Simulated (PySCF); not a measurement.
## Run report: SOF₂ (charge +1), geometry relaxation

- system: SOF₂, charge +1, multiplicity 2
- method: HF/6-31G*, UHF (PySCF 2.14.0)

The atoms were displaced at random from an optimised geometry. The geometry is that of the parent species in another charge or spin state. Figures and captions count atoms from 1; the log counts them from 0 in places.

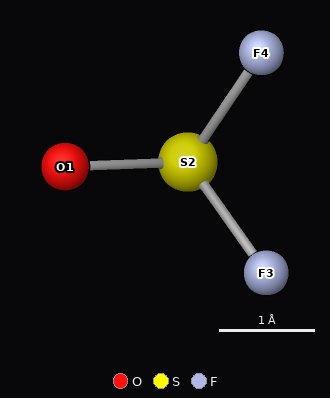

The structure as given in the input (ball-and-stick view, seen on its broad side; atoms are numbered from 1 in the order of the input).

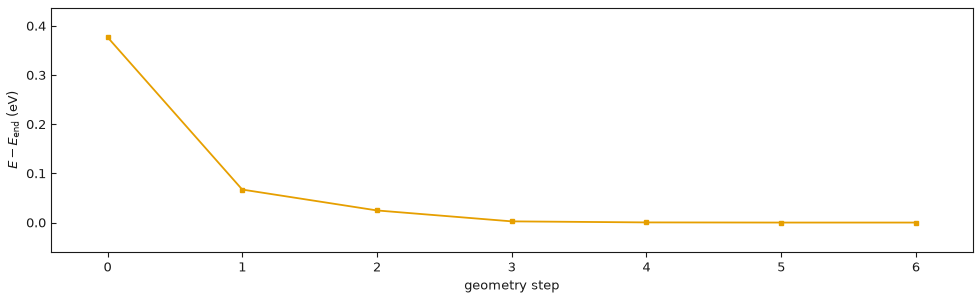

Progress of the relaxation, step by step (steps are counted from 0).

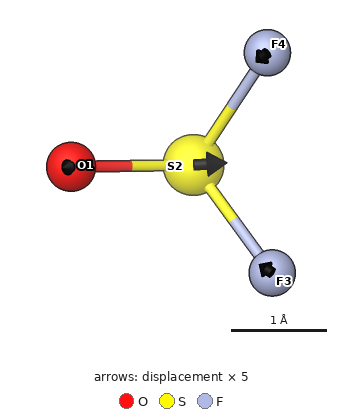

The starting structure with the displacements as black arrows, magnified 5 times (ball-and-stick view, seen on its broad side). The two geometries are laid on each other by the best rigid fit. The energy falls by 0.377 eV in 6 geometry steps. The largest force component goes from 5.2 to 0.00076 eV/Å. S2 moves most after the best rigid fit: 0.073 Å. Largest moves by element: S 0.073 Å, F 0.037 Å, O 0.029 Å. Among the contacts that change: O1–S2 1.461 → 1.550 Å, S2–F4 1.586 → 1.511 Å, S2–F3 1.581 → 1.511 Å. Among the angles that change: F3–S2–F4 94.1° → 97.9°. (Atoms are counted from 1 in the order of the input.)

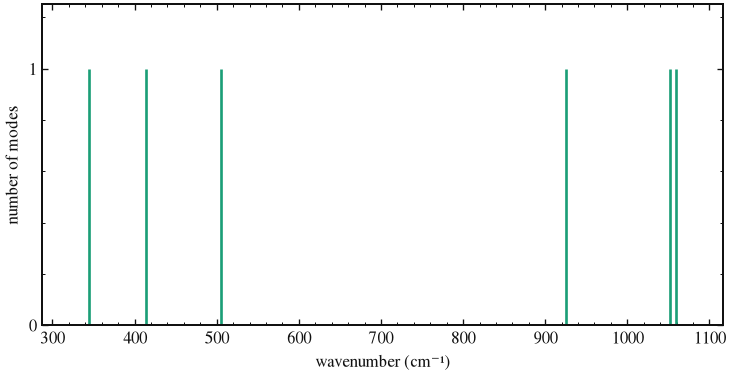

Harmonic vibrational wavenumbers from the force constants; neighbouring modes closer than 3 cm⁻¹ are counted in one stick. 6 modes from 345 to 1059 cm⁻¹, none imaginary.

The input that produced these results follows, with the program's output.

**The input (input.py)**
```python
import numpy
from pyscf import gto, symm
from pyscf.hessian import thermo
from pyscf.geomopt.geometric_solver import kernel as optimise

molecule = gto.M(
    atom=[
    ('O', (0.935739, 0.098226, -1.000659)),
    ('S', (-0.187418, -0.450416, -0.244086)),
    ('F', (-1.130121, 0.798242, -0.014449)),
    ('F', (0.351424, -0.462514, 1.247769)),
],
    basis='6-31g*',
    verbose=3,
    max_memory=1860,
    spin=1,
    charge=1,
)

mf = molecule.UHF()
mf.conv_tol = 1e-10
mf = mf.newton()
converged, mol_eq = optimise(mf, maxsteps=80)
print('converged:', converged)
print(mol_eq.tostring())

mf.reset(mol_eq)
molecule = mol_eq
mf.kernel()
energy = mf.e_tot
print('Final energy', energy)
hess = mf.Hessian().kernel()
modes = thermo.harmonic_analysis(molecule, hess)
print('frequencies (1/cm)', numpy.round(modes['freq_wavenumber'], 1))
symm.geom.TOLERANCE = 1e-3  # for the symmetry number
th = thermo.thermo(mf, modes['freq_au'], 298.15, 101325)
thermo.dump_thermo(molecule, th)
```

Launch command:
```bash
OMP_NUM_THREADS=1 python input.py
```

**Log**
```
#|     Arguments passed to driver run_optimizer():      |#
customengine              <pyscf.geomopt.geometric_solver.PySCFEngine object>
maxiter                   80
----------------------------------------------------------
Custom engine selected.
Bonds will be generated from interatomic distances less than 1.20 times sum of covalent radii
12 internal coordinates being used (instead of 12 Cartesians)
Internal coordinate system (atoms numbered from 1):
Distance 1-2
Distance 2-3
Distance 2-4
Angle 1-2-3
Angle 1-2-4
Angle 3-2-4
Translation-X 1-4
Translation-Y 1-4
Translation-Z 1-4
Rotation-A 1-4
Rotation-B 1-4
Rotation-C 1-4
<class 'geometric.internal.Distance'> : 3
<class 'geometric.internal.Angle'> : 3
<class 'geometric.internal.TranslationX'> : 1
<class 'geometric.internal.TranslationY'> : 1
<class 'geometric.internal.TranslationZ'> : 1
<class 'geometric.internal.RotationA'> : 1
<class 'geometric.internal.RotationB'> : 1
<class 'geometric.internal.RotationC'> : 1
> ===== Optimization Info: ====
> Job type: Energy minimization
> Maximum number of optimization cycles: 80
> Initial / maximum trust radius (Angstrom): 0.100 / 0.300
> Convergence Criteria:
> Will converge when all 5 criteria are reached:
>  |Delta-E| < 1.00e-06
>  RMS-Grad  < 3.00e-04
>  Max-Grad  < 4.50e-04
>  RMS-Disp  < 1.20e-03
>  Max-Disp  < 1.80e-03
> === End Optimization Info ===

Geometry optimization cycle 1
Cartesian coordinates (Angstrom)
 Atom        New coordinates             dX        dY        dZ
   O   0.935739   0.098226  -1.000659    0.000000 -0.000000  0.000000
   S  -0.187418  -0.450416  -0.244086    0.000000  0.000000  0.000000
   F  -1.130121   0.798242  -0.014449    0.000000  0.000000  0.000000
   F   0.351424  -0.462514   1.247769    0.000000  0.000000  0.000000

WARN: Mole.unit (angstrom) is changed to Bohr

WARN: HOMO -0.365413988108048 >= LUMO -0.365413988108048

converged SCF energy = -670.769374727941  <S^2> = 0.77479234  2S+1 = 2.0246406
--------------- SecondOrderUHF_Scanner gradients ---------------
         x                y                z
0 O    -0.0525595265    -0.0257696184     0.0361161672
1 S     0.0661734827    -0.0199898382    -0.1015436878
2 F    -0.0293292716     0.0414178592     0.0130568947
3 F     0.0157153154     0.0043415974     0.0523706259
----------------------------------------------
cycle 1: E = -670.769374728  dE = -670.769  norm(grad) = 0.159923
Step    0 : Gradient = 7.996e-02/1.228e-01 (rms/max) Energy = -670.7693747279
Hessian Eigenvalues: 5.00000e-02 5.00000e-02 5.00000e-02 ... 5.39752e-01 5.50068e-01 9.11378e-01

Geometry optimization cycle 2
Cartesian coordinates (Angstrom)
 Atom        New coordinates             dX        dY        dZ
   O   0.943567   0.103495  -1.008075    0.007828  0.005269 -0.007416
   S  -0.203485  -0.428745  -0.199259   -0.016067  0.021671  0.044827
   F  -1.123397   0.783887  -0.032253    0.006724 -0.014355 -0.017804
   F   0.352940  -0.475099   1.228163    0.001516 -0.012585 -0.019606
converged SCF energy = -670.780765683968  <S^2> = 0.76875067  2S+1 = 2.0186636
--------------- SecondOrderUHF_Scanner gradients ---------------
         x                y                z
0 O    -0.0248583427    -0.0139531415     0.0152966260
1 S     0.0319777118     0.0044789534    -0.0347615904
2 F    -0.0132053105     0.0127291062     0.0012122620
3 F     0.0060859415    -0.0032549181     0.0182527024
----------------------------------------------
cycle 2: E = -670.780765684  dE = -0.011391  norm(grad) = 0.0633742
Step    1 : Displace = 3.160e-02/5.232e-02 (rms/max) Trust = 1.000e-01 (=) Grad = 3.169e-02/4.744e-02 (rms/max) E (change) = -670.7807656840 (-1.139e-02) Quality = 1.353
Hessian Eigenvalues: 5.00000e-02 5.00000e-02 5.00000e-02 ... 3.96197e-01 5.45359e-01 8.07203e-01

Geometry optimization cycle 3
Cartesian coordinates (Angstrom)
 Atom        New coordinates             dX        dY        dZ
   O   0.945280   0.119981  -0.994998    0.001714  0.016486  0.013077
   S  -0.229736  -0.452021  -0.189247   -0.026251 -0.023276  0.010012
   F  -1.084806   0.765587  -0.021714    0.038592 -0.018300  0.010539
   F   0.338885  -0.450009   1.194534   -0.014054  0.025090 -0.033629
converged SCF energy = -670.782326094863  <S^2> = 0.76213701  2S+1 = 2.0121004
--------------- SecondOrderUHF_Scanner gradients ---------------
         x                y                z
0 O    -0.0100023600    -0.0022654743     0.0093588962
1 S     0.0041131671     0.0082531090     0.0051189059
2 F     0.0129282050    -0.0112895142     0.0016011612
3 F    -0.0070390121     0.0053018795    -0.0160789633
----------------------------------------------
cycle 3: E = -670.782326095  dE = -0.00156041  norm(grad) = 0.0306162
Step    2 : Displace = 3.764e-02/4.438e-02 (rms/max) Trust = 1.414e-01 (+) Grad = 1.531e-02/1.834e-02 (rms/max) E (change) = -670.7823260949 (-1.560e-03) Quality = 0.577
Hessian Eigenvalues: 5.00000e-02 5.00000e-02 5.00000e-02 ... 4.50990e-01 5.45258e-01 8.09149e-01

Geometry optimization cycle 4
Cartesian coordinates (Angstrom)
 Atom        New coordinates             dX        dY        dZ
   O   0.952504   0.115444  -1.007781    0.007224 -0.004537 -0.012783
   S  -0.225240  -0.439592  -0.182786    0.004496  0.012429  0.006461
   F  -1.106374   0.774863  -0.031992   -0.021569  0.009276 -0.010279
   F   0.348734  -0.467177   1.211134    0.009849 -0.017168  0.016600
converged SCF energy = -670.783142434729  <S^2> = 0.76315262  2S+1 = 2.0131097
--------------- SecondOrderUHF_Scanner gradients ---------------
         x                y                z
0 O    -0.0043225823    -0.0025890032     0.0024196425
1 S     0.0045295960     0.0065725416     0.0016492992
2 F     0.0009843301    -0.0028620246    -0.0010580522
3 F    -0.0011913438    -0.0011215137    -0.0030108895
----------------------------------------------
cycle 4: E = -670.783142435  dE = -0.00081634  norm(grad) = 0.0109408
Step    3 : Displace = 2.107e-02/2.594e-02 (rms/max) Trust = 1.414e-01 (=) Grad = 5.470e-03/8.151e-03 (rms/max) E (change) = -670.7831424347 (-8.163e-04) Quality = 1.003
Hessian Eigenvalues: 5.00000e-02 5.00000e-02 5.00000e-02 ... 5.35865e-01 5.45182e-01 6.23776e-01

Geometry optimization cycle 5
Cartesian coordinates (Angstrom)
 Atom        New coordinates             dX        dY        dZ
   O   0.954412   0.117120  -1.008134    0.001908  0.001676 -0.000354
   S  -0.227651  -0.444396  -0.185100   -0.002410 -0.004805 -0.002314
   F  -1.105562   0.775875  -0.030130    0.000813  0.001012  0.001862
   F   0.348424  -0.465060   1.211940   -0.000310  0.002117  0.000806
converged SCF energy = -670.783220526016  <S^2> = 0.76261442  2S+1 = 2.0125749
--------------- SecondOrderUHF_Scanner gradients ---------------
         x                y                z
0 O    -0.0020207244    -0.0010776828     0.0012691731
1 S     0.0022048316     0.0012425865    -0.0014109272
2 F    -0.0001241815    -0.0000577442     0.0000149540
3 F    -0.0000599256    -0.0001071594     0.0001268001
----------------------------------------------
cycle 5: E = -670.783220526  dE = -7.80913e-05  norm(grad) = 0.00391174
Step    4 : Displace = 3.575e-03/5.849e-03 (rms/max) Trust = 2.000e-01 (+) Grad = 1.956e-03/2.898e-03 (rms/max) E (change) = -670.7832205260 (-7.809e-05) Quality = 1.208
Hessian Eigenvalues: 5.00000e-02 5.00000e-02 5.00000e-02 ... 4.54894e-01 5.45190e-01 6.09372e-01

Geometry optimization cycle 6
Cartesian coordinates (Angstrom)
 Atom        New coordinates             dX        dY        dZ
   O   0.955729   0.118125  -1.008509    0.001316  0.001006 -0.000375
   S  -0.229598  -0.445769  -0.184238   -0.001947 -0.001373  0.000862
   F  -1.105354   0.776113  -0.030379    0.000207  0.000238 -0.000249
   F   0.348848  -0.464931   1.211701    0.000424  0.000129 -0.000239
converged SCF energy = -670.783231590557  <S^2> = 0.76227937  2S+1 = 2.0122419
--------------- SecondOrderUHF_Scanner gradients ---------------
         x                y                z
0 O    -0.0000581518    -0.0000145760     0.0000574681
1 S     0.0000352661    -0.0000080412    -0.0000499257
2 F    -0.0000201480     0.0000371709    -0.0000282836
3 F     0.0000430337    -0.0000145537     0.0000207412
----------------------------------------------
cycle 6: E = -670.783231591  dE = -1.10645e-05  norm(grad) = 0.000125615
Step    5 : Displace = 1.558e-03/2.553e-03 (rms/max) Trust = 2.828e-01 (+) Grad = 6.281e-05/8.305e-05 (rms/max) E (change) = -670.7832315906 (-1.106e-05) Quality = 1.014
Hessian Eigenvalues: 5.00000e-02 5.00000e-02 5.00000e-02 ... 4.53221e-01 5.45200e-01 6.10145e-01

Geometry optimization cycle 7
Cartesian coordinates (Angstrom)
 Atom        New coordinates             dX        dY        dZ
   O   0.955841   0.118098  -1.008692    0.000112 -0.000028 -0.000183
   S  -0.229541  -0.445746  -0.184269    0.000057  0.000023 -0.000031
   F  -1.105333   0.776033  -0.030195    0.000021 -0.000080  0.000184
   F   0.348658  -0.464846   1.211732   -0.000190  0.000085  0.000031
converged SCF energy = -670.783231611  <S^2> = 0.76227492  2S+1 = 2.0122375
--------------- SecondOrderUHF_Scanner gradients ---------------
         x                y                z
0 O     0.0000100587    -0.0000019757    -0.0000147910
1 S     0.0000039848     0.0000028881    -0.0000008340
2 F    -0.0000024449    -0.0000041629     0.0000111588
3 F    -0.0000115986     0.0000032505     0.0000044661
----------------------------------------------
cycle 7: E = -670.783231611  dE = -2.04429e-08  norm(grad) = 2.57223e-05
Step    6 : Displace = 1.848e-04/2.152e-04 (rms/max) Trust = 3.000e-01 (+) Grad = 1.286e-05/1.800e-05 (rms/max) E (change) = -670.7832316110 (-2.044e-08) Quality = 0.706
Hessian Eigenvalues: 5.00000e-02 5.00000e-02 5.00000e-02 ... 4.53221e-01 5.45200e-01 6.10145e-01
Converged! =D

converged: True
O           0.95584066        0.11809758       -1.00869248
S          -0.22954087       -0.44574634       -0.18426896
F          -1.10533343        0.77603276       -0.03019541
F           0.34865764       -0.46484600        1.21173186

WARN: HOMO -0.358718150435013 >= LUMO -0.358718150435013

converged SCF energy = -670.783231611013  <S^2> = 0.76227537  2S+1 = 2.0122379
Final energy -670.7832316110131
frequencies (1/cm) [ 344.7  414.   505.8  925.1 1052.4 1059.3]
temperature 298.1500 [K]
pressure 101325.00 [Pa]
Rotational constants [GHz] 8.57841 8.53148 5.13615
Symmetry number 1
Zero-point energy (ZPE) 0.00980 [Eh]   25727.602 [J/mol]
                           tot       elec      trans        rot        vib
Entropy [J/mol/K]       284.228      5.763    164.307    101.513     12.645
Cv [J/mol/K]             47.410      0.000     12.472     12.472     22.466
Cp [J/mol/K]             55.724      0.000     20.786     12.472     22.466
Internal energy [J/mol]                      3718.434   3718.434  28330.554
Internal energy [Eh]   -670.76961  -670.78323
Enthalpy [J/mol]                             6197.391   3718.434  28330.554
Enthalpy [Eh]          -670.76866
Gibbs free energy [J/mol]                  -42790.786 -26547.563  24560.446
Gibbs free energy [Eh] -670.80094
```

**Trajectory as extended XYZ (Å, eV, eV/Å), 7 frames, from step=0 to step=6**
```
4
Properties=species:S:1:pos:R:3:forces:R:3 step=0 energy=-18252.56454
O     0.9357    0.0982   -1.0007    2.7027   1.3251  -1.8572
S    -0.1874   -0.4504   -0.2441   -3.4028   1.0279   5.2216
F    -1.1301    0.7982   -0.0144    1.5082  -2.1298  -0.6714
F     0.3514   -0.4625    1.2478   -0.8081  -0.2233  -2.6930
4
Properties=species:S:1:pos:R:3:forces:R:3 step=1 energy=-18252.87450
O     0.9436    0.1035   -1.0081    1.2783   0.7175  -0.7866
S    -0.2035   -0.4287   -0.1993   -1.6444  -0.2303   1.7875
F    -1.1234    0.7839   -0.0323    0.6790  -0.6546  -0.0623
F     0.3529   -0.4751    1.2282   -0.3130   0.1674  -0.9386
4
Properties=species:S:1:pos:R:3:forces:R:3 step=2 energy=-18252.91696
O     0.9453    0.1200   -0.9950    0.5143   0.1165  -0.4813
S    -0.2297   -0.4520   -0.1892   -0.2115  -0.4244  -0.2632
F    -1.0848    0.7656   -0.0217   -0.6648   0.5805  -0.0823
F     0.3389   -0.4500    1.1945    0.3620  -0.2726   0.8268
4
Properties=species:S:1:pos:R:3:forces:R:3 step=3 energy=-18252.93918
O     0.9525    0.1154   -1.0078    0.2223   0.1331  -0.1244
S    -0.2252   -0.4396   -0.1828   -0.2329  -0.3380  -0.0848
F    -1.1064    0.7749   -0.0320   -0.0506   0.1472   0.0544
F     0.3487   -0.4672    1.2111    0.0613   0.0577   0.1548
4
Properties=species:S:1:pos:R:3:forces:R:3 step=4 energy=-18252.94130
O     0.9544    0.1171   -1.0081    0.1039   0.0554  -0.0653
S    -0.2277   -0.4444   -0.1851   -0.1134  -0.0639   0.0726
F    -1.1056    0.7759   -0.0301    0.0064   0.0030  -0.0008
F     0.3484   -0.4651    1.2119    0.0031   0.0055  -0.0065
4
Properties=species:S:1:pos:R:3:forces:R:3 step=5 energy=-18252.94160
O     0.9557    0.1181   -1.0085    0.0030   0.0008  -0.0030
S    -0.2296   -0.4458   -0.1842   -0.0018   0.0004   0.0026
F    -1.1054    0.7761   -0.0304    0.0010  -0.0019   0.0015
F     0.3488   -0.4649    1.2117   -0.0022   0.0007  -0.0011
4
Properties=species:S:1:pos:R:3:forces:R:3 step=6 energy=-18252.94160
O     0.9558    0.1181   -1.0087   -0.0005   0.0001   0.0008
S    -0.2295   -0.4457   -0.1843   -0.0002  -0.0001   0.0000
F    -1.1053    0.7760   -0.0302    0.0001   0.0002  -0.0006
F     0.3487   -0.4648    1.2117    0.0006  -0.0002  -0.0002
```

**Summary**

- outcome: converged
- total energy: −670.783232 hartree
- basis functions: 60
- ⟨S²⟩: 0.762
- zero-point energy: 0.009799 hartree
- wavenumbers, lowest and highest: 345 and 1059 cm⁻¹
- hardware: 1 thread of Arm Neoverse V2, 112 GiB of memory available, shared host
- wall time: 35 s
- peak memory: 0.15 GiB

**Notes**

Further notes kept with the run: dipole of an ion depends on the origin.
